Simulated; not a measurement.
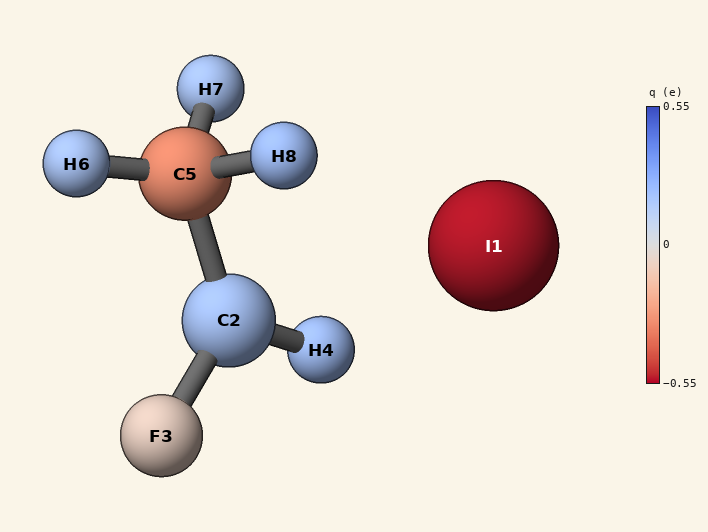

Atoms are coloured by their Mulliken charges. The computed structure is the end point of a PBE0-D4/def2-TZVP saddle-point search. Method: RKS PBE0-D4/def2-TZVP, core potentials on I.

Which atom carries the highest charge (most positive or least negative)?

Answer. H8 (0.20 e).

And the lowest?

Answer. I1 (−0.53 e).

List the Mulliken charges.

```tsv
atom	value (e)
I1	−0.53
C2	0.17
F3	−0.07
H4	0.19
C5	−0.29
H6	0.16
H7	0.17
H8	0.20
```

Mulliken values depend strongly on the basis set and can even reverse the polarity of a bond.

Run time: the run behind this (8 atoms in its input) took 51 s of wall time on 4 threads (processor not recorded). The program was a development build.
